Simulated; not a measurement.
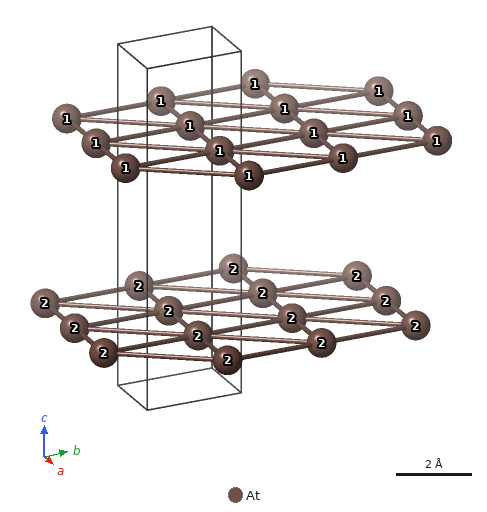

This is the input geometry for a relaxation of a crystal of At (built on the hcp type). The picture is a ball-and-stick view of the cell of the calculation, repeated 2 × 2 × 1 with one cell outlined, seen slightly off an axis.

Case: volume 49.084 Å^3/atom.

Theory: DFT r2SCAN, scalar-relativistic, plane waves, PAW.

The input:
```yaml
crystal:
  lattice:
    - [3.4754283141, 0.0, 0.0]
    - [-1.737714157, 3.009809209, 0.0]
    - [0.0, 0.0, 9.3847929899]
  atoms:
    - { symbol: At, position: [0.3333333333, 0.6666666667, 0.75] }
    - { symbol: At, position: [0.6666666667, 0.3333333333, 0.25] }
basis:
  ecutwfc: 600
  ecutrho_ratio: 5
kpoints:
  mp_grid: { grid: [14, 14, 6] }
hamiltonian:
  xc: r2scan
scf:
  occupations: { method: gaussian, width: 0.05 }
output:
  forces: true
  stress: true
  eigenvalues: true
relax:
  f_tol: 0.04
  max_steps: 40
  cell: { stress_tol: 0.4, fix: [volume] }
```

What does the optimiser find from here?

Answer. After 2 accepted moves (3 points after the start) the energy has fallen by 9.5 meV per atom. All forces vanish by symmetry, so only the cell relaxes. The pressure goes from 0.66 to −0.45 GPa. The SCF was repeated once at an unchanged geometry on a basis and grid sized afresh for the cell, which shifted the energy by 0.1 meV per atom at most. The atoms keep their places relative to the cell (all moves are under 0.005 Å). The drawn cell changes at constant volume: a = b 3.475 → 3.536 Å (+1.8 %), c 9.385 → 9.064 Å (−3.4 %). Some distances before and after: At1–At1 3.475 → 3.536 Å. The space group stays P6_3/mmc (No. 194).

Step by step:

| step | E − E(0), meV/atom | pressure, GPa | note |
| --- | --- | --- | --- |
| 0 | 0.00 | 0.66 |  |
| 1 | -7.98 | -0.03 |  |
| 2 | -9.60 | -0.46 |  |
| 3 | -9.52 | -0.45 | same geometry, new basis |

Final geometry:

```
At
1.0
     3.53644    0.00000    0.00000
    -1.76822    3.06264    0.00000
     0.00000    0.00000    9.06379
At
2
Direct
  0.33333 0.66667 0.75000
  0.66667 0.33333 0.25000
```

After the run, drawn alike:

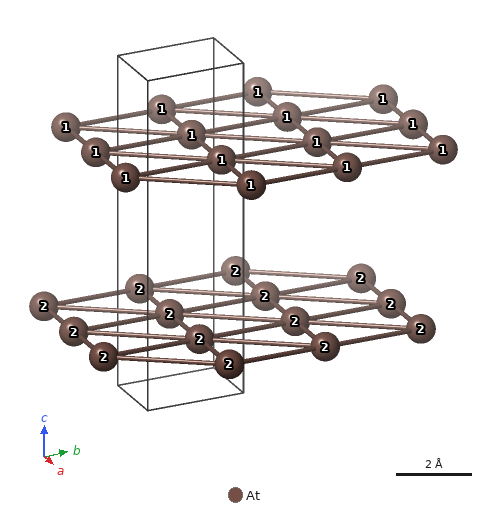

Limits of the set-up: the cutoff lies below the recommended one.

A run of the r2SCAN fixed-volume relaxation behind this (2 atoms in its input) needed 1.9 min of wall time on 2 threads of Arm Neoverse N1, with a peak memory of 0.92 GiB. The command was `dft run input.yaml --threads 2 --pin off --max-ram 3072MiB --backend cpu --events-out ev --progress --plain --runs-dir out`. The host was shared with other jobs. The program was a development build.
